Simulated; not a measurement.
# Ta5O: from a guess to a relaxed structure

The task: take a trial cell of Ta5O to zero force and stress.

Method: DFT PBE, scalar-relativistic, plane waves, PAW.

## 1. The system as given

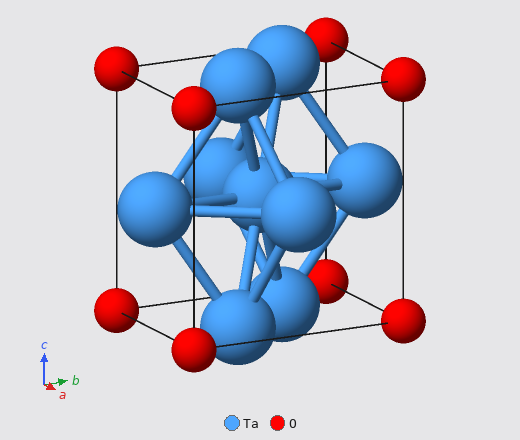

Start, viewed slightly off an axis; tantalum blue, oxygen red. Atoms on the faces are drawn again on the opposite ones.

Structure file:

```cif
data_structure
_symmetry_space_group_name_H-M 'P6/mmm'
_symmetry_Int_Tables_number 191
_cell_length_a 5.1878
_cell_length_b 5.1878
_cell_length_c 4.2632
_cell_angle_alpha 90.000
_cell_angle_beta 90.000
_cell_angle_gamma 120.000
_cell_volume 99.37
loop_
_atom_site_label
_atom_site_type_symbol
_atom_site_symmetry_multiplicity
_atom_site_Wyckoff_symbol
_atom_site_fract_x
_atom_site_fract_y
_atom_site_fract_z
_atom_site_occupancy
Ta1 Ta 3 g 0.50000 0.00000 0.50000 1
Ta2 Ta 2 c 0.33333 0.66667 0.00000 1
O1 O 1 a 0.00000 0.00000 0.00000 1
```

Recipe of the guess: species swapped into a database cell of ErCo5 (P6/mmm, No. 191), with O on the Er sites and Ta on the Co sites. The dimensions are guesses.

## 2. A first look at the guess

The input, input.yaml:

```yaml
crystal:
  lattice:
    - [5.1878341, 0.0, 0.0]
    - [-2.59391705, 4.49279612, 0.0]
    - [0.0, 0.0, 4.26318518]
  atoms:
    - { symbol: Ta, position: [0.5, 0.0, 0.5] }
    - { symbol: Ta, position: [0.5, 0.5, 0.5] }
    - { symbol: Ta, position: [0.0, 0.5, 0.5] }
    - { symbol: Ta, position: [0.33333333, 0.66666667, 0.0] }
    - { symbol: Ta, position: [0.66666667, 0.33333333, 0.0] }
    - { symbol: O, position: [0.0, 0.0, 0.0] }
basis:
  ecutwfc: 420
kpoints:
  mp_grid: { grid: [6, 6, 4] }
hamiltonian:
  xc: pbe
scf:
  occupations: { method: gaussian, width: 0.1 }
  lower_state_search: "off"
output:
  forces: true
  stress: true
  eigenvalues: true
```

The run is started by

```bash
> dft run input.yaml --threads 1 --pin off --max-ram 2560MiB --backend cpu --events-out ev --progress --plain --runs-dir out
```

The log of the run, shortened:

```text
[...]
SCF converged after 7 iterations
Free energy (F): -50216.486485 eV
[...]
E sigma→0 (E₀):  -50216.476038 eV
Entropy (-TS):   -0.020893 eV (-3.482 meV/atom)
Fermi energy:    17.343519 eV
[...]
--- Forces (eV/Å), atoms counted from 1 ---
  atom   1  Ta    -0.00000000     0.00000000     0.00000000
  atom   2  Ta     0.00000000     0.00000000     0.00000000
  atom   3  Ta    -0.00000000     0.00000000     0.00000000
  atom   4  Ta     0.00000000    -0.00000000     0.00000000
  atom   5  Ta     0.00000000     0.00000000     0.00000000
  atom   6  O      0.00000000    -0.00000000     0.00000000
[...]
--- Stress (GPa, compression-positive) ---
       34.160610      -0.000000       0.000000
        0.000000      34.160610       0.000000
        0.000000       0.000000      53.606903
  P = ⅓ Tr σ = 40.6427 GPa (406.427 kbar)
--- Band table (eV; the first three rows and the last of 21) ---
[...]
```

It took 13 s on 1 thread of AMD EPYC (Zen 3), shared host; peak memory 0.4 GiB.

From the probe: pressure 40.6 GPa, largest force 0.00 eV/Å, gap on this mesh none (metal). A guess like this is first relaxed loosely on the coarse mesh.

## 3. Spin check on a coarse mesh

The input, input.yaml:

```yaml
crystal:
  lattice:
    - [5.1878341, 0.0, 0.0]
    - [-2.59391705, 4.49279612, 0.0]
    - [0.0, 0.0, 4.26318518]
  atoms:
    - { symbol: Ta, position: [0.5, 0.0, 0.5], spin: 1.0 }
    - { symbol: Ta, position: [0.5, 0.5, 0.5], spin: 1.0 }
    - { symbol: Ta, position: [0.0, 0.5, 0.5], spin: 1.0 }
    - { symbol: Ta, position: [0.33333333, 0.66666667, 0.0], spin: 1.0 }
    - { symbol: Ta, position: [0.66666667, 0.33333333, 0.0], spin: 1.0 }
    - { symbol: O, position: [0.0, 0.0, 0.0] }
basis:
  ecutwfc: 420
kpoints:
  mp_grid: { grid: [6, 6, 4] }
hamiltonian:
  xc: pbe
scf:
  occupations: { method: gaussian, width: 0.1 }
  lower_state_search: "off"
output:
  forces: true
  stress: true
  eigenvalues: true
  populations: true
magnetization:
  spin_polarized: true
```

The run is started by

```bash
> dft run input.yaml --threads 1 --pin off --max-ram 2560MiB --backend cpu --events-out ev --progress --plain --runs-dir out
```

The log of the run, shortened:

```text
[...]
SCF converged after 17 iterations
Magnetization: -0.0000 μB (35.5000 up, 35.5000 down)
Absolute magnetization: 0.0000 μB (∫|ρ↑−ρ↓|, with the PAW one-centre terms)
Spin contamination: 0.0000 ħ² per cell (⟨S²⟩ above its minimum at these occupations)
[...]
        0.000000       0.000000      53.606933
  P = ⅓ Tr σ = 40.6428 GPa (406.428 kbar)
--- Band table (eV; the first three rows and the last of 42) ---
[...]
--- Löwdin populations: 6 sites ---
  site symbol       q [e]    m [muB]
     0     Ta     12.8804    -0.0000
     1     Ta     12.8804    -0.0000
     2     Ta     12.8804    -0.0000
     3     Ta     12.7332     0.0000
     4     Ta     12.7332     0.0000
     5      O      6.6375    -0.0000
  spilling = 0.003590 (of n_electrons = 71.000000)
```

Run time: 55 s. Hardware: 1 thread of AMD EPYC (Zen 3), shared host; peak memory 0.45 GiB.

By site:

| atom | Löwdin electrons |
| --- | --- |
| Ta1 | 12.88 |
| Ta2 | 12.88 |
| Ta3 | 12.88 |
| Ta4 | 12.73 |
| Ta5 | 12.73 |
| O6 | 6.64 |

The Löwdin counts miss 0.26 of the 71 electrons, which the atomic orbitals do not span, so they are no charges.

The same cell is solved with trial moments on Ta. The largest site moment that stays is 0.00 μB and the cell's total 0.00 μB. The workflow keeps spin only above 0.25 μB on a site, so the next run goes without spin.

(Part 1 of 3 ends here.)
